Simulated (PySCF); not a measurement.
# C₅H₄ClN (SMILES Clc1cccnc1): what the fields show

Input

```
{"job": {"kind": "uv", "xc": "PBE0", "basis": "def2-SVPD", "nstates": 6, "ntriplets": 2}, "charge": 0, "multiplicity": 1}
Cl     2.786837     0.933032    -0.092633
C      1.180090     0.304138    -0.040600
C      0.089958     1.162225    -0.012930
C     -1.177532     0.604691     0.028821
C     -1.291853    -0.777593     0.042283
N     -0.249285    -1.589617     0.015907
C      0.960810    -1.068816    -0.025322
H      0.234459     2.231839    -0.022950
H     -2.054898     1.232083     0.050682
H     -2.258247    -1.261299     0.076642
H      1.785084    -1.768011    -0.045864
```

Run with:

```sh
OMP_NUM_THREADS=1 python probes_run.py task.json out
```

Geometry: GFN2-xTB.

Computed with PBE0/def2-SVPD, SCF density, gas phase in PySCF 2.14.0.

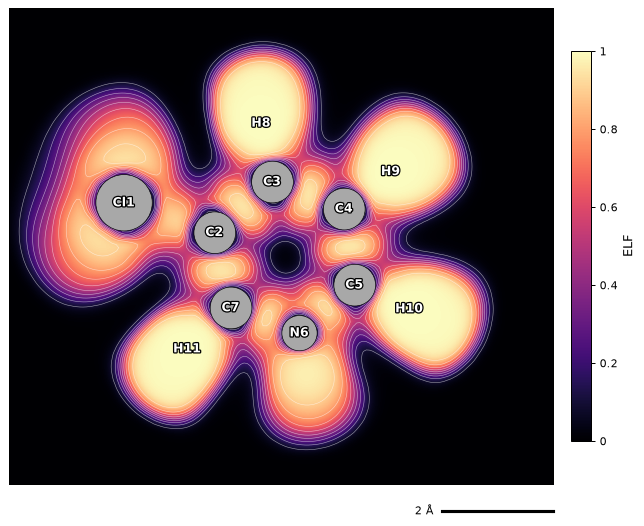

Figure 1. Electron localisation function on the molecular plane. Grey discs cover the atomic cores.

Question: Interpret the plot.

Answer: The plane passes through Cl, C, N and H nuclei.
C–N (1.32 Å): the ELF peaks at about 0.90 between the atoms: localised, covalent bonding.
C–C (1.39 Å): the ELF peaks at about 0.95 between the atoms, as expected for localised, covalent bonding.
C–Cl (1.73 Å): the ELF peaks at about 0.90 between the atoms (a shared electron pair).
C–H (1.08 Å): the ELF climbs to about 1 towards the hydrogen, as it does in any bond to H: an ordinary covalent bond to hydrogen.
The ELF also peaks beside N6 and Cl1, away from the bonds: lone-pair regions.

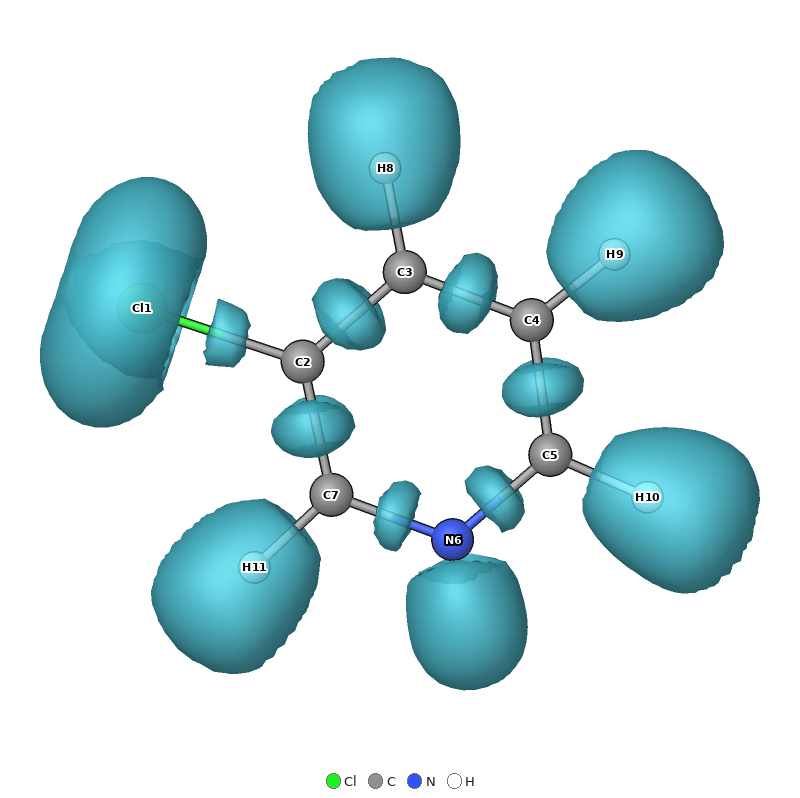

Figure 2. Isosurface of the ELF at 0.8 (cyan), seen across its widest extent. Only the valence region is drawn (cores and ρ < 0.01 e/Å³ removed).

Question: Where are the electrons localised?

Answer: At this value the surface marks out four regions between bonded C–C atoms (shared pairs), one region between bonded C–Cl atoms (shared pairs), two regions between bonded C–N atoms (shared pairs), four regions around hydrogen nuclei, one ring or bowl of non-bonding electrons around Cl and one lobe on N, pointing away from the bonds (lone pairs).

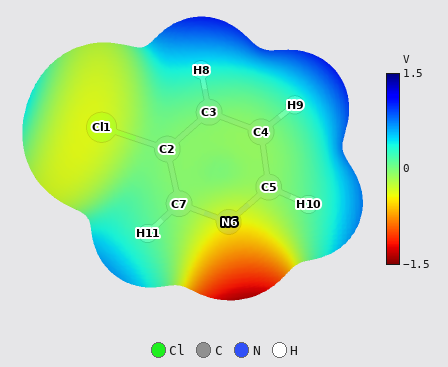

Figure 3. The electrostatic potential painted on the density surface at 0.001 e/bohr³, seen across its widest extent; red is negative and blue positive.

Question: Describe the electrostatic potential map.

Answer: The most negative region (about −1.4 V) lies over N6, the most positive (about +1.0 V) over H8 and H9. Cl1 shows a σ-hole: about +0.4 V at the tip opposite its bond, against about −0.3 V on its flanks. N6 is a likely acceptor of a hydrogen bond.

Question: How polar is the molecule by this calculation?

Answer: Its dipole moment is 2.04 D.

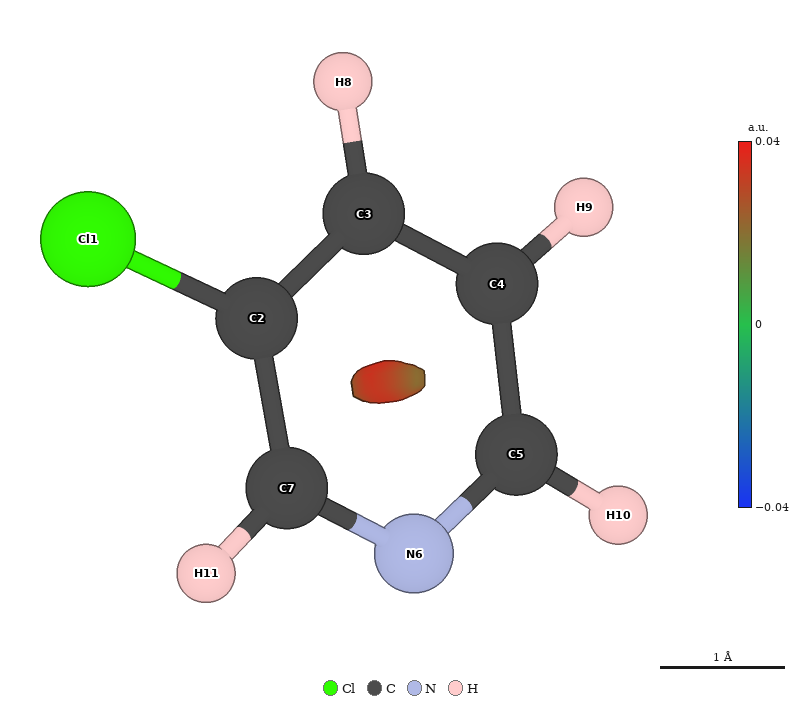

Figure 4. Non-covalent interaction (NCI) plot: the surface where the reduced density gradient is 0.5, for densities under 0.05 a.u., coloured by sign(λ₂)ρ; seen at a tilt.

Question: What holds or crowds the atoms apart from the covalent bonds?

Answer: Inside the ring or cage of C2, C3, C4, C5, N6 and C7: steric crowding (red).

Cost: the TDDFT PBE0/def2-SVPD run behind this (11 atoms in its input) needed 22 s of wall time on one thread of Arm Neoverse V2, with a peak memory of 0.73 GiB. The host was shared, so the time is rough.
